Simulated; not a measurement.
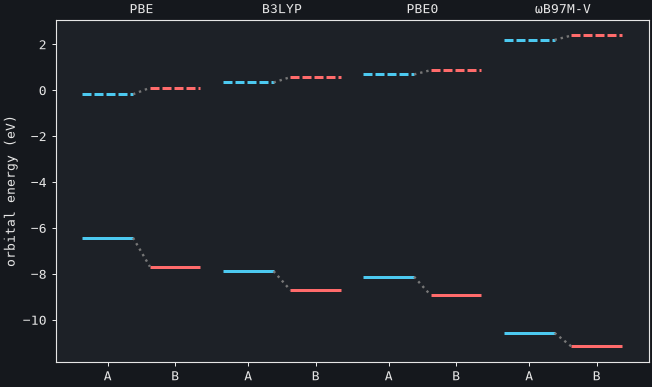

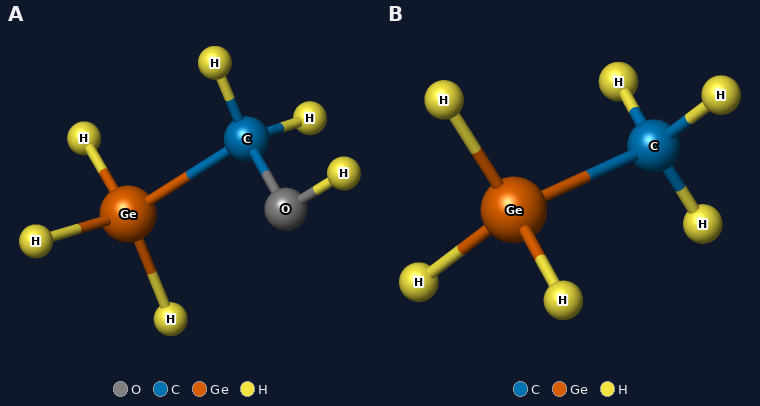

One change: A, CH₆GeO (SMILES O[CH2][GeH3]), becomes B, CH₆Ge (SMILES [CH3][GeH3]). OH on C is replaced by H. HOMO (solid) and LUMO (dashed) computed in def2-TZVPP at PBE0-D4/def2-TZVP geometries, both minima by their frequencies, gas phase. Empty levels above zero depend strongly on the basis.

**What does the change do to HOMO and LUMO?**

PBE: the HOMO falls by 1.26 eV, the LUMO rises by 0.28 eV, and the separation goes from 6.25 to 7.79 eV. B3LYP: the HOMO falls by 0.83 eV, the LUMO rises by 0.24 eV, and the separation goes from 8.22 to 9.28 eV. PBE0: the HOMO falls by 0.82 eV, the LUMO rises by 0.19 eV, and the separation goes from 8.81 to 9.81 eV. ωB97M-V: the HOMO falls by 0.59 eV, the LUMO rises by 0.19 eV, and the separation goes from 12.76 to 13.54 eV.

**Do the functionals agree on the effect?**

They agree on the direction for both levels; the HOMO shift lies between −1.26 and −0.59 eV and the LUMO shift between 0.19 and 0.28 eV, while the separations themselves differ by up to 6.5 eV between functionals.
